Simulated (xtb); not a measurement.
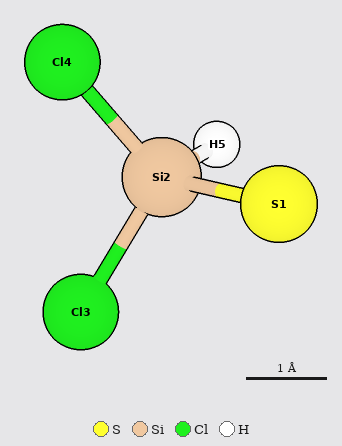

**Figure 1.** The starting structure (ball-and-stick view, seen at a tilt; atoms are numbered from 1 in the order of the input). Bond lengths as drawn: Cl–Si 2.01 Å, H–Si 1.45 Å and S–Si 2.13 Å.

Molecular dynamics, with input and output: SiHSCl₂

SiHSCl₂, multiplicity 2, computed with GFN2-xTB (xtb 6.7.1).

The starting geometry was optimised with GFN2-xTB.

### The input (mol.xyz)
```
5

S      1.73808    -0.51223     0.98075
Si    -0.10981    -0.00584     0.05130
Cl    -0.07368     1.92766    -0.50525
Cl    -0.39742    -1.18283    -1.55541
H     -1.15717    -0.22676     1.02861
```

### File xcontrol
```
$md
   temp=500
   time=0.2
   step=1
   dump=20
   hmass=1
   shake=0
   nvt=false
$end
```

Command:
```bash
xtb mol.xyz --input xcontrol --md --uhf 1 --gfn 2 --parallel 1 | tee out.txt
```

### Output
```
* xtb version 6.7.1
   ID    Z sym.   atoms
    1   16 S      1
    2   14 Si     2
    3   17 Cl     3, 4
    4    1 H      5

           -------------------------------------------------
          |                Calculation Setup                |
           -------------------------------------------------

          program call               : xtb mol.xyz --input xcontrol --md --uhf 1 --gfn 2 --parallel 1
          coordinate file            : mol.xyz
          omp threads                :                     1

           -------------------------------------------------
          |                 G F N 2 - x T B                 |
           -------------------------------------------------

      * Hamiltonian:
        H0-scaling (s, p, d)           1.850000    2.230000    2.230000
        zeta-weighting                 0.500000
      * Dispersion:
        s8                             2.700000
        a1                             0.520000
        a2                             5.000000
        s9                             5.000000
      * Repulsion:
        kExp                           1.500000    1.000000
        rExp                           1.000000
      * Coulomb:
        alpha                          2.000000
        third order                    shell-resolved
        anisotropic                    true
        a3                             3.000000
        a5                             4.000000
        cn-shift                       1.200000
        cn-exp                         4.000000
        max-rad                        5.000000

          ...................................................
          :                      SETUP                      :
          :.................................................:
          :  # basis functions                  41          :
          :  # atomic orbitals                  37          :
          :  # shells                           13          :
          :  # electrons                        25          :
          :  max. iterations                   250          :
          :  Hamiltonian                  GFN2-xTB          :
          :  restarted?                      false          :
          :  GBSA solvation                  false          :
          :  PC potential                    false          :
          :  electronic temp.          300.0000000     K    :
          :  accuracy                    1.0000000          :
          :  -> integral cutoff          0.2500000E+02      :
          :  -> integral neglect         0.1000000E-07      :
          :  -> SCF convergence          0.1000000E-05 Eh   :
          :  -> wf. convergence          0.1000000E-03 e    :
          :  Broyden damping             0.4000000          :
          :  net charge                          0          :
          :  unpaired electrons                  1          :
          ...................................................

 iter      E             dE          RMSdq      gap      omega  full diag
   1    -14.5924088 -0.145924E+02  0.779E+00    6.61       0.0  T
   2    -14.6588183 -0.664095E-01  0.342E+00    5.11       1.0  T
   3    -14.6672197 -0.840147E-02  0.497E+00    6.10       1.0  T
   4    -14.6820448 -0.148250E-01  0.249E+00    5.96       1.0  T
   5    -14.6884071 -0.636232E-02  0.814E-01    5.60       1.0  T
   6    -14.6871916  0.121547E-02  0.865E-01    5.87       1.0  T
   7    -14.6894687 -0.227707E-02  0.138E-01    5.70       1.0  T
   8    -14.6894783 -0.962590E-05  0.970E-02    5.71       1.0  T
   9    -14.6894750  0.331389E-05  0.137E-01    5.70       1.0  T
  10    -14.6894635  0.115291E-04  0.139E-01    5.69       1.0  T
  11    -14.6894872 -0.236964E-04  0.696E-02    5.70       1.0  T
  12    -14.6894867  0.505338E-06  0.347E-02    5.70       1.3  T
  13    -14.6894907 -0.402285E-05  0.176E-02    5.71       2.5  T
  14    -14.6894908 -0.112655E-06  0.215E-03    5.71      20.8  T
  15    -14.6894908 -0.134117E-07  0.588E-04    5.71      76.0  T
  16    -14.6894908  0.257485E-09  0.387E-04    5.71     115.5  T

   *** convergence criteria satisfied after 16 iterations ***

         #    Occupation            Energy/Eh            Energy/eV
      -------------------------------------------------------------
         1        2.0000           -1.0882335             -29.6123
       ...           ...                  ...                  ...
         7        2.0000           -0.4815836             -13.1046
         8        2.0000           -0.4616344             -12.5617
         9        2.0000           -0.4589883             -12.4897
        10        2.0000           -0.4539484             -12.3526
        11        2.0000           -0.4389866             -11.9454
        12        1.5195           -0.4154808             -11.3058
        13        1.4805           -0.4153328             -11.3018 (HOMO)
        14                         -0.2055091              -5.5922 (LUMO)
        15                         -0.2053872              -5.5889
        16                         -0.1906202              -5.1870
        17                         -0.1166503              -3.1742
        18                         -0.0573624              -1.5609
       ...                                ...                  ...
        37                          0.7571872              20.6041
      -------------------------------------------------------------
                  HL-Gap            0.2098237 Eh            5.7096 eV
             Fermi-level           -0.3629139 Eh           -9.8754 eV

 SCC (total)                   0 d,  0 h,  0 min,  0.009 sec
 SCC setup                      ...        0 min,  0.000 sec (  1.064%)
 Dispersion                     ...        0 min,  0.000 sec (  0.308%)
 classical contributions        ...        0 min,  0.000 sec (  0.616%)
 integral evaluation            ...        0 min,  0.001 sec ( 14.387%)
 iterations                     ...        0 min,  0.006 sec ( 59.460%)
 molecular gradient             ...        0 min,  0.002 sec ( 22.661%)
 printout                       ...        0 min,  0.000 sec (  1.397%)

         :::::::::::::::::::::::::::::::::::::::::::::::::::::
         ::                     SUMMARY                     ::
         :::::::::::::::::::::::::::::::::::::::::::::::::::::
         :: total energy             -14.655626486528 Eh    ::
         :: gradient norm              0.000033240559 Eh/a0 ::
         :: HOMO-LUMO gap              5.709592341298 eV    ::
         ::.................................................::
         :: SCC energy               -14.689489289664 Eh    ::
         :: -> isotropic ES            0.025164871176 Eh    ::
         :: -> anisotropic ES         -0.001031507852 Eh    ::
         :: -> anisotropic XC         -0.000068348737 Eh    ::
         :: -> dispersion             -0.004991749839 Eh    ::
         :: repulsion energy           0.033862803136 Eh    ::
         :: add. restraining           0.000000000000 Eh    ::
         :: total charge               0.000000000017 e     ::
         :::::::::::::::::::::::::::::::::::::::::::::::::::::

           -------------------------------------------------
          |                Property Printout                |
           -------------------------------------------------

    * Orbital Energies and Occupations

         #    Occupation            Energy/Eh            Energy/eV
      -------------------------------------------------------------
         1        2.0000           -1.0882335             -29.6123
         2        2.0000           -1.0715534             -29.1585
         3        2.0000           -0.7575294             -20.6134
         4        2.0000           -0.6832248             -18.5915
         5        2.0000           -0.4973082             -13.5324
         6        2.0000           -0.4970476             -13.5254
         7        2.0000           -0.4815836             -13.1046
         8        2.0000           -0.4616344             -12.5617
         9        2.0000           -0.4589883             -12.4897
        10        2.0000           -0.4539484             -12.3526
        11        2.0000           -0.4389866             -11.9454
        12        1.5195           -0.4154808             -11.3058
        13        1.4805           -0.4153328             -11.3018 (HOMO)
        14                         -0.2055091              -5.5922 (LUMO)
        15                         -0.2053872              -5.5889
        16                         -0.1906202              -5.1870
        17                         -0.1166503              -3.1742
        18                         -0.0573624              -1.5609
        19                         -0.0573494              -1.5606
        20                         -0.0200505              -0.5456
        21                         -0.0197803              -0.5383
        22                         -0.0153865              -0.4187
        23                         -0.0131843              -0.3588
        24                         -0.0071214              -0.1938
       ...                                ...                  ...
        37                          0.7571872              20.6041
      -------------------------------------------------------------
                  HL-Gap            0.2098237 Eh            5.7096 eV
             Fermi-level           -0.3629139 Eh           -9.8754 eV

     #   Z          covCN         q      C6AA      α(0)
     1  16 S        0.881    -0.150   145.386    20.395
     2  14 Si       3.407     0.524   105.555    20.194
     3  17 Cl       0.811    -0.180   104.694    15.653
     4  17 Cl       0.811    -0.180   104.694    15.653
     5   1 H        0.922    -0.015     3.324     2.851

 Mol. C6AA /au·bohr⁶  :       1972.040916
 Mol. C8AA /au·bohr⁸  :      94988.289547
 Mol. α(0) /au        :         74.745353

Wiberg/Mayer (AO) data.
largest (>0.10) Wiberg bond orders for each atom

 ---------------------------------------------------------------------------
     #   Z sym  total        # sym  WBO       # sym  WBO       # sym  WBO
 ---------------------------------------------------------------------------
     1  16 S    1.197 --     2 Si   1.040
     2  14 Si   4.152 --     3 Cl   1.129     4 Cl   1.129     1 S    1.040
                             5 H    0.854
     3  17 Cl   1.273 --     2 Si   1.129
     4  17 Cl   1.273 --     2 Si   1.129
     5   1 H    0.991 --     2 Si   0.854
 ---------------------------------------------------------------------------

Topologies differ in total number of bonds
Writing topology from bond orders to xtbtopo.mol

molecular dipole:
                 x           y           z       tot (Debye)
 q only:       -0.410      -0.107       0.444
   full:       -0.765       0.079       0.003       1.954
molecular quadrupole (traceless):
                xx          xy          yy          xz          yz          zz
 q only:        1.083       0.382      -1.400      -1.926      -0.412       0.317
  q+dip:       -0.900       1.486      -0.201      -4.133       0.049       1.101
   full:       -1.084       1.329       0.186      -3.480       0.190       0.898

           -------------------------------------------------
          | TOTAL ENERGY              -14.655626486528 Eh   |
          | GRADIENT NORM               0.000033240559 Eh/α |
          | HOMO-LUMO GAP               5.709592341298 eV   |
           -------------------------------------------------
           -------------------------------------------------
          |               Molecular Dynamics                |
           -------------------------------------------------
 trajectories on xtb.trj or xtb.trj.<n>

 MD time /ps        :    0.20
 dt /fs             :    1.00
 SCC accuracy       :    2.00
 temperature /K     :  500.00
 max steps          :   200
 block length (av.) :  5000
 dumpstep(trj) /fs  :   20.00    20
 dumpstep(coords)/fs: 1000.00  1000
 H atoms mass (amu) :     1
 # deg. of freedom  :    15
 SHAKE off
         time (ps)    <Epot>      Ekin   <T>   T     Etot       error
      0    0.00      0.00000   0.0380    0.    0.   -14.61762    0.0000
 average properties
 Epot               :  -14.571900275955388
 Epot (accurate SCC):  -14.644348232647227
 Ekin               :   1.0955747092243808E-002
 Etot               :  -14.560944528863143
 T                  :   461.27394275183491
 normal exit of md()

------------------------------------------------------------------------
------------------------------------------------------------------------
 total:
 *  cpu-time:     0 d,  0 h,  0 min,  1.659 sec
 * ratio c/w:     0.997 speedup
 SCF:
 *  cpu-time:     0 d,  0 h,  0 min,  0.009 sec
 * ratio c/w:     0.984 speedup
 MD:
 *  cpu-time:     0 d,  0 h,  0 min,  1.637 sec
 * ratio c/w:     0.998 speedup
```

### Standard error
```
normal termination of xtb
```

### Trajectory as extended XYZ (Å, eV, eV/Å), 10 frames, from step=0 to step=9
```
5
Properties=species:S:1:pos:R:3 step=0 time_fs=0.0 energy=-398.79991
S     1.7381   -0.5122    0.9808
Si   -0.1098   -0.0058    0.0513
Cl   -0.0737    1.9277   -0.5052
Cl   -0.3974   -1.1828   -1.5554
H    -1.1572   -0.2268    1.0286
5
Properties=species:S:1:pos:R:3 step=1 time_fs=20.0 energy=-398.57551
S     1.6908   -0.4689    0.9341
Si   -0.1033   -0.0320    0.0365
Cl   -0.0352    1.8817   -0.4775
Cl   -0.3842   -1.1620   -1.5344
H    -1.3833   -0.3667    0.8382
5
Properties=species:S:1:pos:R:3 step=2 time_fs=40.0 energy=-398.36209
S     1.7440   -0.4556    0.9530
Si   -0.2286   -0.0304    0.0809
Cl   -0.0082    1.8997   -0.4704
Cl   -0.3760   -1.2081   -1.6100
H    -0.8139    0.1584    1.4118
5
Properties=species:S:1:pos:R:3 step=3 time_fs=60.0 energy=-398.41348
S     1.7658   -0.4595    0.9535
Si   -0.2145   -0.0336    0.1252
Cl   -0.0043    1.9295   -0.4858
Cl   -0.3925   -1.2133   -1.6062
H    -1.4672   -0.4970    0.5647
5
Properties=species:S:1:pos:R:3 step=4 time_fs=80.0 energy=-398.64918
S     1.6966   -0.4630    0.9446
Si   -0.1260   -0.0479    0.0479
Cl   -0.0272    1.9036   -0.4756
Cl   -0.3856   -1.1836   -1.5650
H    -1.1640   -0.1157    1.1995
5
Properties=species:S:1:pos:R:3 step=5 time_fs=100.0 energy=-398.61552
S     1.7131   -0.5037    0.9753
Si   -0.1018   -0.0050    0.0020
Cl   -0.0635    1.8953   -0.4811
Cl   -0.3896   -1.1766   -1.5521
H    -0.9460    0.0276    1.2420
5
Properties=species:S:1:pos:R:3 step=6 time_fs=120.0 energy=-398.38879
S     1.7819   -0.5647    1.0136
Si   -0.0998    0.0198    0.0816
Cl   -0.0981    1.9720   -0.5271
Cl   -0.4079   -1.2037   -1.5836
H    -1.3300   -0.4666    0.5219
5
Properties=species:S:1:pos:R:3 step=7 time_fs=140.0 energy=-398.33884
S     1.7644   -0.5948    1.0179
Si   -0.0983   -0.0098    0.0911
Cl   -0.1240    2.0011   -0.5481
Cl   -0.3854   -1.2009   -1.6006
H    -0.6900    0.1959    1.4658
5
Properties=species:S:1:pos:R:3 step=8 time_fs=160.0 energy=-398.68687
S     1.7303   -0.6142    0.9829
Si   -0.0466    0.0225    0.0499
Cl   -0.1393    1.9383   -0.5536
Cl   -0.3648   -1.1377   -1.5179
H    -1.2385   -0.1044    1.0091
5
Properties=species:S:1:pos:R:3 step=9 time_fs=180.0 energy=-398.66737
S     1.7185   -0.6251    0.9580
Si   -0.0700    0.0652    0.0716
Cl   -0.1347    1.9029   -0.5621
Cl   -0.3438   -1.1194   -1.5026
H    -1.1103   -0.3476    0.9523
```

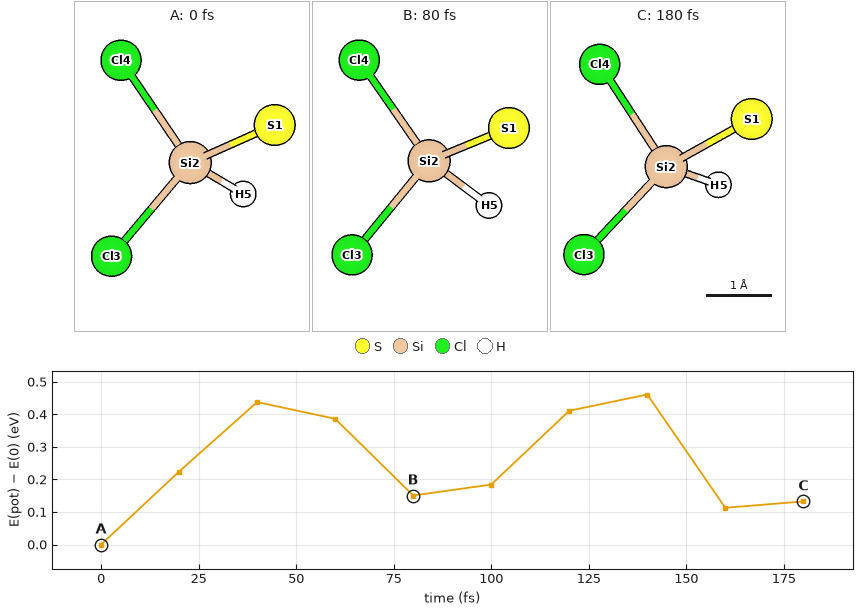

**Figure 2.** Frames of the molecular dynamics (ball-and-stick, seen at a tilt) above the curves, on which the letters mark them. The trajectory kept here has 10 frames over 180 fs. The potential energy ends 0.133 eV above its first value. After an unweighted best fit of the last frame on the first, the root-mean-square displacement is 0.10 Å.

### Results in brief

```tsv
quantity	value
outcome	finished
trajectory	10 frames kept, 180 fs
electrons treated	25
potential energy (first step)	−14.655626 hartree
dispersion energy (first step)	−0.004992 hartree
basis functions (first step)	41
hardware	1 thread of Intel Xeon @ 2.70GHz, 189 GiB of memory available, shared host
wall time	1.7 s
peak memory	0.071 GiB
```

Settings noted for this run: method = gfn2-xtb; task = md; geo = {"prev": "A"}; x = {"md_temperature": 500, "md_time": 0.2, "time_step": 1, "md_dump": 20, "hydrogen_mass": 1, "shake": 0, "nvt": "false"}. Also noted for this run: no spin polarisation: high-spin states lie too high. So short a trajectory is not equilibrated.
